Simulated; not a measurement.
**Geometry relaxation, with input and output: GaH$_{5}$O (part 1 of 2)**

System: GaH$_{5}$O.
Method: RKS PBE/def2-mTZVP.

The input holds or restrains some coordinates. It belongs to a series of runs on one base structure; here: pulled along the bonds that form and break, towards end B. Figures and captions count atoms from 1; the log counts them from 0 in places.

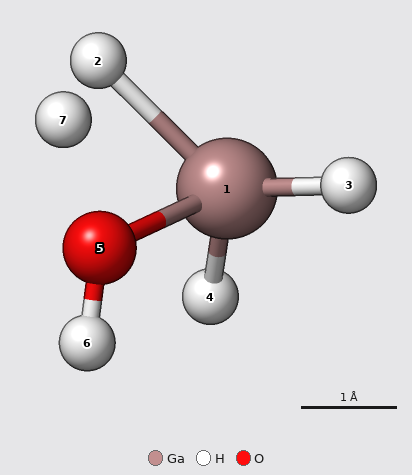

Fig. 1: The structure as given in the input (ball-and-stick view, seen at a tilt; atoms are numbered from 1 in the order of the input). Sticks mark near contacts. Bond lengths as drawn: Ga–H 1.57 to 1.92 Å, Ga–O 2.09 Å and H–O 1.01 Å.

Input:
```yaml
crystal:
  periodic: [false, false, false]
  atoms:
    - { symbol: Ga, position_ang: [0.0, 0.0, 0.0] }
    - { symbol: H, position_ang: [0.0, 0.0, 1.92] }
    - { symbol: H, position_ang: [1.3596, 0.0, -0.785] }
    - { symbol: H, position_ang: [-1.3596, 0.0, -0.785] }
    - { symbol: O, position_ang: [0.0874, -1.9815, 0.659] }
    - { symbol: H, position_ang: [-0.4591, -2.5661, 0.0429] }
    - { symbol: H, position_ang: [0.0441, -1.0002, 1.8157] }
basis:
  gaussian: { orbitals: def2-mTZVP }
hamiltonian:
  xc: pbe
relax:
  f_tol: 0.15
  max_steps: 25
  restrain:
    - { distance: [0, 4], at: 1.79, k: 30.0 }
    - { distance: [6, 1], at: 0.66, k: 30.0 }
    - { distance: [0, 1], at: 2.77, k: 30.0 }
    - { distance: [6, 4], at: 2.21, k: 30.0 }
output:
  orbitals: {}
```

Machine: 1 thread of Intel Xeon (Sapphire Rapids), 32 GiB of memory available, shared host.

Command:
```bash
dft run input.yaml --threads 1 --pin off --max-ram 2048MiB --backend cpu --events-out ev --progress --plain --runs-dir out
```

Output:
```
The last accepted step is kept in [file] (removed where the run ends without a failure and the disk answers)
Engine: dft, x86_64-unknown-linux-gnu
Functional definition: PBE
  parameter kappa = 0.804
  parameter beta = 0.06672455060314922
  exchange = pbe_x(kappa = kappa, mu = beta*pi^2/3)
  correlation = pbe_c(beta = beta)
747 factors; their error is unknown
mean field evaluation 1: about -54485.7709 eV, gradient 7.5e1 eV
mean field evaluation 2: about -54349.8533 eV, gradient 2.0e2 eV
mean field evaluation 4: about -54493.8992 eV, gradient 2.5e1 eV
mean field evaluation 8: about -54494.5662 eV, gradient 8.2e-2 eV
mean field evaluation 16: about -54494.5459 eV, gradient 5.1e-5 eV
mean field -54494.54594004 eV, -2002.6376255667 hartree, gradient 5.1e-5 eV, S^2 0.000000; 0 other end points of the search recorded, 0 dependent functions left out
the calculation of the forces begins
reference -54494.54597751 eV, -2002.6376269436 hartree; 22, 22 occupied and 53, 53 virtual orbitals, 747 factors
relax step   1: F+E_penalty+E_count = -54494.54594004 eV  Δ(F+E_penalty+E_count) = +0.000e0 eV  max|allowed force component| = 2.532e0 eV/Å  E_restraint = 21.18324488 eV  max|allowed force component, restraints' pulls added| = 2.479e1 eV/Å  Δτ_max = 0.0000 Å  (25 SCF iters, accepted)
  distance Ga 0 - O 4 = 2.0900 Å
  distance H 6 - H 1 = 1.0066 Å
  distance Ga 0 - H 1 = 1.9200 Å
  distance H 6 - O 4 = 1.5175 Å
these checks for a lower state are left out or cut short: starts, cluster_reference, orbital_swaps, neighbouring_geometries, increment
747 factors; their error is unknown
mean field -54495.15924601 eV, -2002.6601641453 hartree, gradient 1.5e-5 eV, S^2 0.000000; 0 other end points of the search recorded, 0 dependent functions left out
the calculation of the forces begins
reference -54495.15928475 eV, -2002.6601655689 hartree; 22, 22 occupied and 53, 53 virtual orbitals, 747 factors
relax step   2: F+E_penalty+E_count = -54495.15924601 eV  Δ(F+E_penalty+E_count) = -6.133e-1 eV  max|allowed force component| = 3.205e0 eV/Å  E_restraint = 7.54088535 eV  max|allowed force component, restraints' pulls added| = 1.396e1 eV/Å  Δτ_max = 0.1995 Å  (32 SCF iters, accepted)
  distance Ga 0 - O 4 = 2.0046 Å
  distance H 6 - H 1 = 0.8164 Å
  distance Ga 0 - H 1 = 2.2684 Å
  distance H 6 - O 4 = 1.7851 Å
these checks for a lower state are left out or cut short: starts, cluster_reference, orbital_swaps, neighbouring_geometries, increment
747 factors; their error is unknown
mean field evaluation 32: about -54495.6847 eV, gradient 2.1e-5 eV
mean field -54495.68471265 eV, -2002.6794746879 hartree, gradient 2.1e-5 eV, S^2 0.000000; 0 other end points of the search recorded, 0 dependent functions left out
the calculation of the forces begins
reference -54495.68475209 eV, -2002.6794761373 hartree; 22, 22 occupied and 53, 53 virtual orbitals, 747 factors
relax step   3: F+E_penalty+E_count = -54495.68471265 eV  Δ(F+E_penalty+E_count) = -5.255e-1 eV  max|allowed force component| = 2.270e0 eV/Å  E_restraint = 1.15944647 eV  max|allowed force component, restraints' pulls added| = 6.854e0 eV/Å  Δτ_max = 0.1948 Å  (32 SCF iters, accepted)
  distance Ga 0 - O 4 = 1.8831 Å
  distance H 6 - H 1 = 0.7038 Å
  distance Ga 0 - H 1 = 2.5563 Å
  distance H 6 - O 4 = 2.0649 Å
these checks for a lower state are left out or cut short: starts, cluster_reference, orbital_swaps, neighbouring_geometries, increment
747 factors; their error is unknown
mean field -54496.05010053 eV, -2002.6929024450 hartree, gradient 1.6e-5 eV, S^2 0.000000; 0 other end points of the search recorded, 0 dependent functions left out
the calculation of the forces begins
reference -54496.05013999 eV, -2002.6929038953 hartree; 22, 22 occupied and 53, 53 virtual orbitals, 747 factors
relax step   4: F+E_penalty+E_count = -54496.05010053 eV  Δ(F+E_penalty+E_count) = -3.654e-1 eV  max|allowed force component| = 2.268e0 eV/Å  E_restraint = 0.02310025 eV  max|allowed force component, restraints' pulls added| = 1.188e0 eV/Å  Δτ_max = 0.1913 Å  (27 SCF iters, accepted)
  distance Ga 0 - O 4 = 1.7935 Å
  distance H 6 - H 1 = 0.6982 Å
  distance Ga 0 - H 1 = 2.7665 Å
  distance H 6 - O 4 = 2.2175 Å
these checks for a lower state are left out or cut short: starts, cluster_reference, orbital_swaps, neighbouring_geometries, increment
747 factors; their error is unknown
mean field -54496.19927545 eV, -2002.6983845222 hartree, gradient 1.8e-5 eV, S^2 0.000000; 0 other end points of the search recorded, 0 dependent functions left out
the calculation of the forces begins
reference -54496.19931520 eV, -2002.6983859829 hartree; 22, 22 occupied and 53, 53 virtual orbitals, 747 factors
relax step   5: F+E_penalty+E_count = -54496.19927545 eV  Δ(F+E_penalty+E_count) = -1.492e-1 eV  max|allowed force component| = 1.432e0 eV/Å  E_restraint = 0.04911016 eV  max|allowed force component, restraints' pulls added| = 6.842e-1 eV/Å  Δτ_max = 0.1733 Å  (27 SCF iters, accepted)
  distance Ga 0 - O 4 = 1.7947 Å
  distance H 6 - H 1 = 0.7153 Å
  distance Ga 0 - H 1 = 2.7722 Å
  distance H 6 - O 4 = 2.2239 Å
these checks for a lower state are left out or cut short: starts, cluster_reference, orbital_swaps, neighbouring_geometries, increment
747 factors; their error is unknown
mean field -54496.23695393 eV, -2002.6997691808 hartree, gradient 1.8e-5 eV, S^2 0.000000; 0 other end points of the search recorded, 0 dependent functions left out
the calculation of the forces begins
reference -54496.23699369 eV, -2002.6997706421 hartree; 22, 22 occupied and 53, 53 virtual orbitals, 747 factors
relax step   6: F+E_penalty+E_count = -54496.23695393 eV  Δ(F+E_penalty+E_count) = -3.768e-2 eV  max|allowed force component| = 1.047e0 eV/Å  E_restraint = 0.11069785 eV  max|allowed force component, restraints' pulls added| = 1.864e0 eV/Å  Δτ_max = 0.1974 Å  (27 SCF iters, rejected (line search))
  distance Ga 0 - O 4 = 1.8063 Å
  distance H 6 - H 1 = 0.7428 Å
  distance Ga 0 - H 1 = 2.7679 Å
  distance H 6 - O 4 = 2.2261 Å
these checks for a lower state are left out or cut short: starts, cluster_reference, orbital_swaps, neighbouring_geometries, increment
747 factors; their error is unknown
mean field -54496.22834405 eV, -2002.6994527736 hartree, gradient 2.0e-5 eV, S^2 0.000000; 0 other end points of the search recorded, 0 dependent functions left out
the calculation of the forces begins
reference -54496.22838370 eV, -2002.6994542308 hartree; 22, 22 occupied and 53, 53 virtual orbitals, 747 factors
relax step   7: F+E_penalty+E_count = -54496.22834405 eV  Δ(F+E_penalty+E_count) = -2.907e-2 eV  max|allowed force component| = 1.341e0 eV/Å  E_restraint = 0.05220802 eV  max|allowed force component, restraints' pulls added| = 3.742e-1 eV/Å  Δτ_max = 0.0987 Å  (26 SCF iters, accepted)
  distance Ga 0 - O 4 = 1.7982 Å
  distance H 6 - H 1 = 0.7170 Å
  distance Ga 0 - H 1 = 2.7728 Å
  distance H 6 - O 4 = 2.2223 Å
these checks for a lower state are left out or cut short: starts, cluster_reference, orbital_swaps, neighbouring_geometries, increment
747 factors; their error is unknown
mean field evaluation 64: about -54496.2362 eV, gradient 1.2e-4 eV
mean field -54496.23618213 eV, -2002.6997408178 hartree, gradient 2.5e-5 eV, S^2 0.000000; 0 other end points of the search recorded, 0 dependent functions left out
the calculation of the forces begins
reference -54496.23622179 eV, -2002.6997422752 hartree; 22, 22 occupied and 53, 53 virtual orbitals, 747 factors
relax step   8: F+E_penalty+E_count = -54496.23618213 eV  Δ(F+E_penalty+E_count) = -7.838e-3 eV  max|allowed force component| = 1.424e0 eV/Å  E_restraint = 0.05122913 eV  max|allowed force component, restraints' pulls added| = 9.885e-2 eV/Å  Δτ_max = 0.1000 Å  (26 SCF iters, accepted)
```

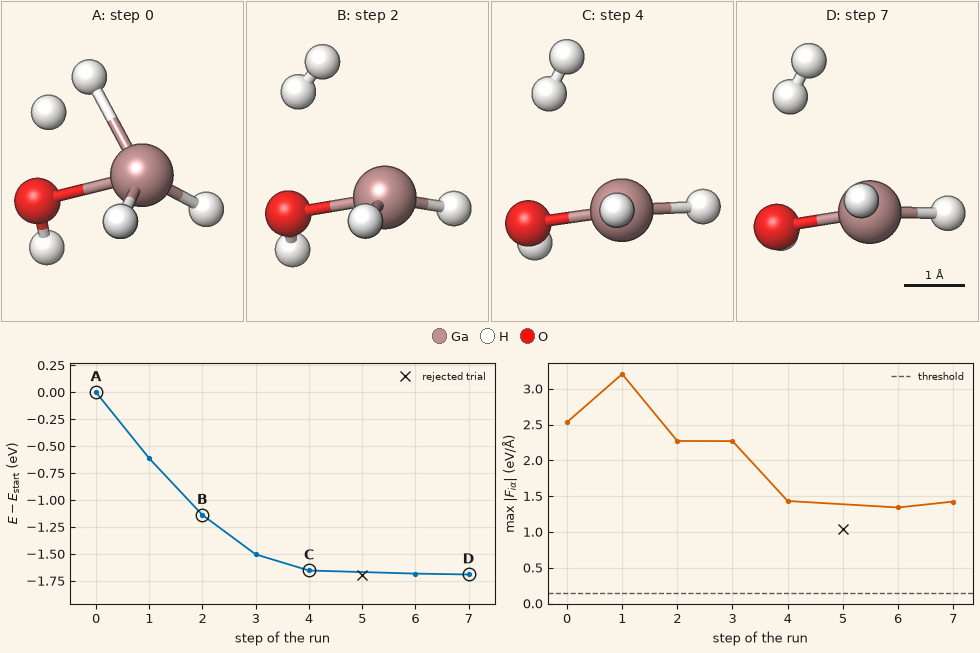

Fig. 2: Frames of the restrained relaxation (ball-and-stick view, seen at a tilt) above the curves, on which the letters mark them (the first geometry is step 0 here and step 1 in the log).

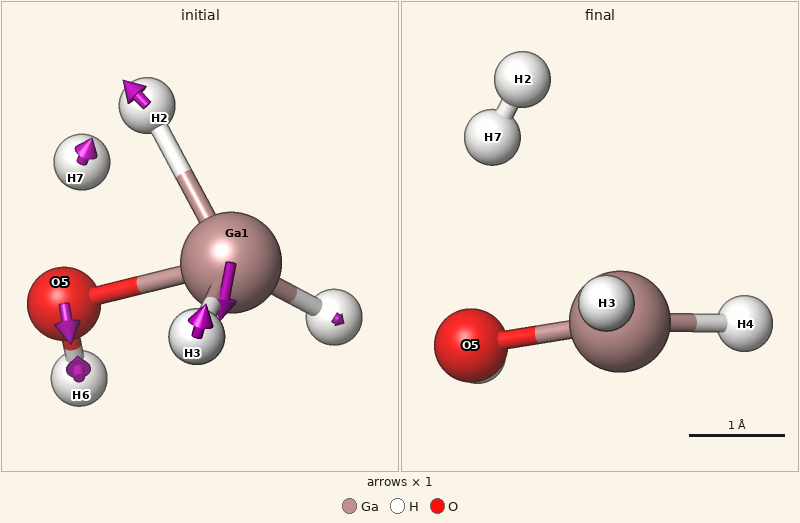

Fig. 3: Before (left) and after (right) the restrained relaxation, at one scale (ball-and-stick view, seen at a tilt). The pink arrows give the displacements, at true length. After 7 geometry steps the energy has fallen by 1.690 eV. Largest force component: 2.5 eV/Å at the start, 1.4 eV/Å at the end. The line search rejected the trial step at point 5 (counted from 0) and went back. Ga1 moves most after the best rigid fit: 0.64 Å. Largest moves by element: Ga 0.64 Å, O 0.45 Å, H 0.39 Å. Among the contacts that change: Ga1–H2 1.920 → 2.773 Å, H2–H7 1.007 → 0.716 Å, Ga1–O5 2.090 → 1.802 Å, O5–H6 1.010 → 0.975 Å. New bonds form: H2–H7 (1.01 → 0.72 Å). Among the angles that change: H3–Ga1–O5 97.0° → 114.1°, H4–Ga1–O5 101.2° → 117.2°, H3–Ga1–H4 120.0° → 128.7°. (Atoms are counted from 1 in the order of the input.)

Timing: the PBE/def2-mTZVP relaxation behind this (7 atoms in its input) needed 12 s on one thread of Intel Xeon Platinum 8488C (Sapphire Rapids). The machine was shared, so the time is rough. The program was a development build.
